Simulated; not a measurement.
# Single-point calculation, with input and output: EuS

- system: EuS (Fm-3m, 2 atoms in the cell)
- method: DFT PBE+U, scalar-relativistic, plane waves, PAW, Ueff = 6 eV on Eu f, spin-polarised

The structure was built on a prototype by a generator; it need not be a known phase. It belongs to a series of runs on one base structure; here: bulk in the cell of the (1 1 1) plane. Figures and captions count atoms from 1; the log counts them from 0 in places.

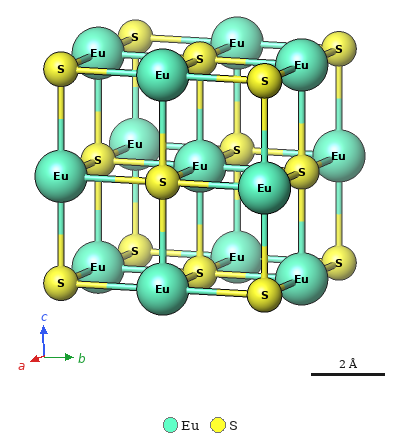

The structure as given in the input (ball-and-stick view of the cell 4 times as large as that of the calculation, set on its symmetry axes, seen slightly off an axis).

## Input file
```yaml
crystal:
  lattice:
    - [4.2330618779, 0.0, 0.0]
    - [-2.1165309389, 3.665939122, 0.0]
    - [2.1165309389, 1.2219797073, 3.4562805501]
  atoms:
    - { symbol: Eu, position: [0.0, 0.5, 0.5], spin: 7.56 }
    - { symbol: S, position: [0.0, 0.0, 0.0] }
basis:
  ecutwfc: 420
kpoints:
  mp_grid: { grid: [9, 9, 8] }
  band_path: { path: [VBM, CBM], npoints: 2 }
hamiltonian:
  xc: pbe
  hubbard: { sites: [{ species: Eu, l: f, u_eff: 6.0 }] }
scf:
  occupations: { method: gaussian, width: 0.05 }
  lower_state_search: "off"
output:
  forces: true
  stress: true
  eigenvalues: true
  hubbard: { sites: [{ species: Eu, l: f }] }
  populations: true
magnetization:
  spin_polarized: true
checkpoint:
  read: start.run
  write: ck
  compress: false
  write_wavefunctions: false
  write_every: 100000
```

Machine: 4 threads of Arm Neoverse V2, 24 GiB of memory available, shared host.

Command:
```bash
dft run input.yaml --threads 4 --pin off --max-ram 10240MiB --backend cpu --events-out ev --progress --plain --runs-dir out
```

## Log
```
Warning: crystal.symmetry: narrowed to the stabiliser of the k-point mesh — unitary ops 48 → 4; excluded 44 operations that carry a point of the 9×9×8 mesh (shift [0, 0, 0]) off the mesh (the run samples exactly the mesh kpoints.mp_grid names, as under crystal.symmetry.detect: false, and its converged state has the mesh's symmetry, not the crystal's; ε∞, the Born charges and the force constants of a linear response (`dielectric:` by the response, `phonons.method: dfpt`) are averaged over those of the crystal's operations that the state keeps within a tolerance, where `mesh_tensors`, `unaveraged_element` or `gamma_mean_max_change_ev_ang2` stands beside them; a row that `dielectric.field_direction` solves alone is averaged likewise, with nothing beside; a Γ-centred mesh of equal divisions is mapped onto itself by every operation and keeps the whole group, as does a half-shifted one under kpoints.further_shifts: images)
Eu: projections on atomic orbitals take those of the free atom [Kr 4d10] 4f7 5s2 5p6 5d0 6s2, of charge +0.00 (hamiltonian.pseudopotentials.projection_atoms); the dataset's partial waves leave at most 1.0e-3 of an orbital's norm unspanned inside its sphere
S: projections on atomic orbitals take those of the free atom [Ne] 3s2 3p4, of charge +0.00 (hamiltonian.pseudopotentials.projection_atoms); the dataset's partial waves leave at most 1.6e-7 of an orbital's norm unspanned inside its sphere
Engine: dft, aarch64-unknown-linux-gnu
Pseudopotentials: kind: paw
Pseudopotential: Eu, paw, valence charge 17, recommended cutoff 420 eV (normal), Eu.paw
Pseudopotential: S, paw, valence charge 6, recommended cutoff 420 eV (normal), S.paw
Functional definition: PBE
  parameter kappa = 0.804
  parameter beta = 0.06672455060314922
  exchange = pbe_x(kappa = kappa, mu = beta*pi^2/3)
  correlation = pbe_c(beta = beta)
Crystal: 2 atoms, lattice volume = 53.635 Å³
Basis set: ecut = 420 eV, 1067 PW (Γ), exchange–correlation on 60×60×60 points (8 copies of the dense FFT grid, shifted against one another)
Bands: 20, of which v1, the nominal top of the filled ones, is band 12 counted from 1 (11 counted from 0)
Symmetry: 4 space group operations
k-points: 185 of 648
Non-local potential: Eu, projectors of the file, l = 0: 3, l = 1: 2, l = 2: 2, l = 3: 3
Non-local potential: S, projectors of the file, l = 0: 2, l = 1: 2, l = 2: 2
PAW form: soft (Blöchl's): semilocal exchange-correlation on the pseudo side does not see the compensation charge
PAW one-centre angular grid: Eu, 590 points (default); XC on 64 Gauss nodes
PAW one-centre angular grid: S, 110 points (default); XC on 64 Gauss nodes
Initial density: read from a saved state, or passed on in memory by an earlier SCF of this step, an earlier step, the calling program or the single point that the run made first
Starting moments: Σ|m| = 7.56 μB on 1 of 2 sites; this step starts from the density that it was given
Initial wavefunctions: pseudopotential atomic-orbital guess
Functional: x = pbe(κ = 0.804, μ = 0.2195149727645171), c = pbe(β = 0.06672455060314922)
iter 1 solved again at ethr=8.29e-8 eV; its pass at ethr=3.10e-3 eV (dr2=1.91e-5 eV) is discarded
SCF iter   1: F=—  HF=-9672.610453 eV  |F-HF|=—  |Δ(HF+E_count)|=         —  Δρ=1.70e-4 (↑1.70e-4 ↓3.26e-5)  dr2=2.73e-5  dr2_m=2.76e-6  M=7.000 μB ∫|m|=7.136 μB  β_m=0.30  ethr=8.29e-8  ⟨swp⟩=3.5  Hψ=61888  notcnv=0
preconditioner: auto → none  [insulator: Δε(μ)=0.823 eV  Ē_g=13.784 eV  σ=0.050 eV  W_gap=1.00  n_scr=14 (ndim 8)  ℏωp=23.2 eV  f_vac=0.000  D(μ)=0.00/eV (n_scr^D=0)  ε∞_Penn≈3.8]
SCF iter   2: F=—  HF=-9672.610447 eV  |F-HF|=—  |Δ(HF+E_count)|=   6.08e-6  Δρ=7.11e-5 (↑7.11e-5 ↓1.43e-5)  dr2=3.31e-6  dr2_m=7.40e-7  M=7.000 μB ∫|m|=7.136 μB  β_m=0.38  ethr=8.29e-8  ⟨swp⟩=2.2  Hψ=10151  notcnv=0
SCF iter   3: F=—  HF=-9672.610447 eV  |F-HF|=—  |Δ(HF+E_count)|=   5.55e-7  Δρ=2.98e-5 (↑2.98e-5 ↓2.02e-5)  dr2=3.34e-7  dr2_m=2.29e-7  M=7.000 μB ∫|m|=7.136 μB  β_m=0.58  ethr=1.44e-8  ⟨swp⟩=2.3  Hψ=9194  notcnv=0
SCF iter   4: F=—  HF=-9672.610448 eV  |F-HF|=—  |Δ(HF+E_count)|=   6.90e-7  Δρ=1.40e-5 (↑1.40e-5 ↓4.85e-6)  dr2=2.02e-7  dr2_m=2.25e-8  M=7.000 μB ∫|m|=7.136 μB  β_m=0.48  ethr=4.35e-10  ⟨swp⟩=6.7  Hψ=35839  notcnv=0
SCF iter   5: F=-9672.610448 eV  HF=-9672.610448 eV  |F-HF|=9.64e-9  |Δ(HF+E_count)|=   2.77e-8  Δρ=3.57e-6 (↑3.32e-6 ↓3.57e-6)  dr2=5.14e-10  dr2_m=5.40e-9  M=7.000 μB ∫|m|=7.136 μB  ethr=4.35e-10  ⟨swp⟩=3.5  Hψ=28673  notcnv=0
SCF 1 converged in 5 iterations: F = -9672.610448 eV  dr2 = 5.14e-10
  greatest PAW one-centre occupation: 1.000 electrons in one spin orbital (limit 2), on the Eu atom at site 0 (counted from 0), in its partial waves of l = 0
NSCF: frozen V_eff on 68 k-points
NSCF: frozen V_eff on 68 k-points
NSCF: frozen V_eff on 68 k-points
NSCF: frozen V_eff on 67 k-points
NSCF: frozen V_eff on 17 k-points
NSCF: frozen V_eff on 17 k-points
NSCF: frozen V_eff on 17 k-points
NSCF: frozen V_eff on 17 k-points
NSCF: frozen V_eff on 12 k-points
NSCF: frozen V_eff on 3 k-points
SCF converged after 5 iterations
Magnetization: 7.0000 μB (15.0000 up, 8.0000 down)
Absolute magnetization: 7.1364 μB (∫|ρ↑−ρ↓|, with the PAW one-centre terms)
Spin contamination: 0.0092 ħ² per cell (⟨S²⟩ above its minimum at these occupations)
Per-site moments (μB) at R_I (Å): [(6.869174254354772, 1.2347060380930268), (-0.06469852014918416, 1.2347060380930268)]
Free energy (F): -9672.610448 eV
Harris-Foulkes:  -9672.610448 eV  (|F-HF|=9.64e-9)
Internal energy: -9672.610448 eV  (E = F + TS)
E sigma→0 (E₀):  -9672.610448 eV
Fermi energy:    9.159308 eV
--- Per-component energies (eV) ---
  E_band       = -22.831474
  E_kinetic    = 457.970627
  E_local      = -2180.611719  (includes V_loc(G=0)·N_el)
  E_nonlocal   = 508.705927
  E_hartree    = 867.633501
  E_xc         = -274.739448
  E_vxc        = -290.851529  (∫ρ·V_xc dr)
  E_hubbard    = 0.122737  (on-site DFT+U / exact-exchange correction)
  E_vhub       = -20.709406  (the Hubbard potential's part of the band-sum identity)
  E_paw        = -6992.230100  (= ΣΔE_a)
  E_vpaw       = -232.602524  (= ΣTr[D̂ρ^β])
  E_aug_tail   = 0.000001  (compensation charges beyond the density's cutoff)
  E_ewald      = -2059.461973
  E_smearing   = -0.000000  (= −TS)
  E_closure    = 0.000000  (closes the sum)
  Σ components = -9672.610448   (vs F -9672.610448, Δ=0.00e0)
--- Forces (eV/Å), atoms counted from 1 ---
  atom   1  Eu     0.00000000     0.00000000     0.00000000
  atom   2  S     -0.00000000     0.00000000     0.00000000
  max |Σ_I F_I| component: 3.94e-31 eV/Å
--- Stress (GPa, compression-positive) ---
       -0.011008      -0.000007       0.000840
       -0.000007      -0.010999       0.000485
        0.000840       0.000485      -0.011212
  P = ⅓ Tr σ = -0.0111 GPa (-0.111 kbar)
--- Band table (eV; the first three rows and the last of 370) ---
  k-point 0 ↑: bands = ["-30.8113", "-9.6111", "-9.6111", "-9.6111", "-3.2441", "6.7303", "6.7303", "6.7304", "7.5456", "7.7403", "7.7403", "7.7403", "8.7464", "8.7465", "8.7465", "11.0485", "11.4158", "11.4158", "11.4158", "12.2732"]
  k-point 1 ↑: bands = ["-30.8094", "-9.6634", "-9.6147", "-9.6147", "-3.1306", "6.4583", "6.6929", "6.6929", "7.5577", "7.7173", "7.7174", "7.7411", "8.3485", "8.4781", "8.4781", "11.4004", "11.6949", "11.6950", "11.9226", "12.8113"]
  k-point 2 ↑: bands = ["-30.8050", "-9.7846", "-9.6234", "-9.6234", "-2.8543", "5.7812", "6.5826", "6.5826", "7.5826", "7.6662", "7.6663", "7.7429", "7.9428", "8.0456", "8.0457", "11.7306", "12.4160", "12.4160", "13.2877", "14.0823"]
  k-point 184 ↓: bands = ["-27.6646", "-7.7779", "-7.3126", "-7.2956", "-2.3176", "5.1940", "6.4889", "6.4981", "13.2638", "14.0027", "15.0213", "15.1851", "16.6854", "16.8701", "17.5386", "17.6648", "18.2074", "18.2277", "18.3803", "18.4721"]
Occupation matrices written to [file]
--- Löwdin populations: 2 sites ---
  site symbol       q [e]    m [muB]
     0     Eu     16.6620     7.0813
     1      S      6.3084    -0.0878
  spilling = 0.001289 (of n_electrons = 23.000000)
--- Occupation matrices: 1 shell (run DFT+U table (all-electron-ortho-atomic); ε = 4.87e-4) ---
  Eu0 f_4F: site group Oh (m-3m)
  Eu0 f_4F up     Tr n = 6.9719  λ = 0.994 0.994 0.994 0.997 0.997 0.997 0.997  [3× z(x2-y2) 0.28 (T1u 1.00) T1u(1.00) | 4× x(x2-3y2) 0.25 (T2u 0.75) T2u(0.75)]
  Eu0 f_4F dn     Tr n = 0.0130  λ = 0.000 0.001 0.001 0.001 0.003 0.003 0.003  [z3 0.56 (A2u 1.00) A2u(1.00) | 3× x(x2-3y2) 0.33 (T2u 1.00) T2u(1.00) | 3× xyz 0.28 (T1u 1.00) T1u(1.00)]
  Tr n, λ and their labels are of the run-group-symmetrised matrices; stabiliser: 48 of 96 elements of G0×{1,Θ} (closed), max defect 3.3e-5 at τ = 1.0e-4
```

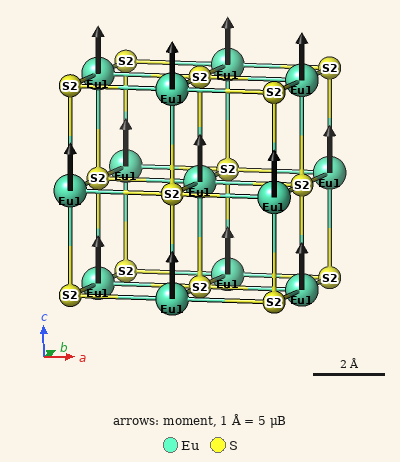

Magnetic moments of the sites as black arrows (ball-and-stick view of the cell 4 times as large as that of the calculation, set on its symmetry axes, seen slightly off an axis; atoms are numbered from 1 in the order of the input); small moments hardly show. The run is collinear, so the axis drawn is arbitrary. Site moments: Eu1 (6.87 μB); S2 (−0.06 μB). They are counted near the atoms and needn't add up to the moment of the cell.

## Summary

- outcome: converged
- space group (tolerance 0.01 Å): Fm-3m (225)
- electrons treated: 23
- free energy: −9672.6104 eV
- Fermi energy: 9.159 eV
- gap on the k-point mesh: 0.82 eV
- gap on the band path: 0.78 eV
- net moment of the cell: 7.00 μB
- integrated absolute moment: 7.14 μB
- pressure: −0.01 GPa
- largest force (length of the vector): under 0.001 eV/Å
- wall time: 8.9 s (CPU time 30 s)
- peak memory: 0.72 GiB

The electronic state found may not be the lowest one. Warnings of the run: the state was not tested for a lower one; the k-point mesh lowers the symmetry that the run can use. DFT+U on an f shell has many self-consistent states, and spin–orbit coupling is left out here.
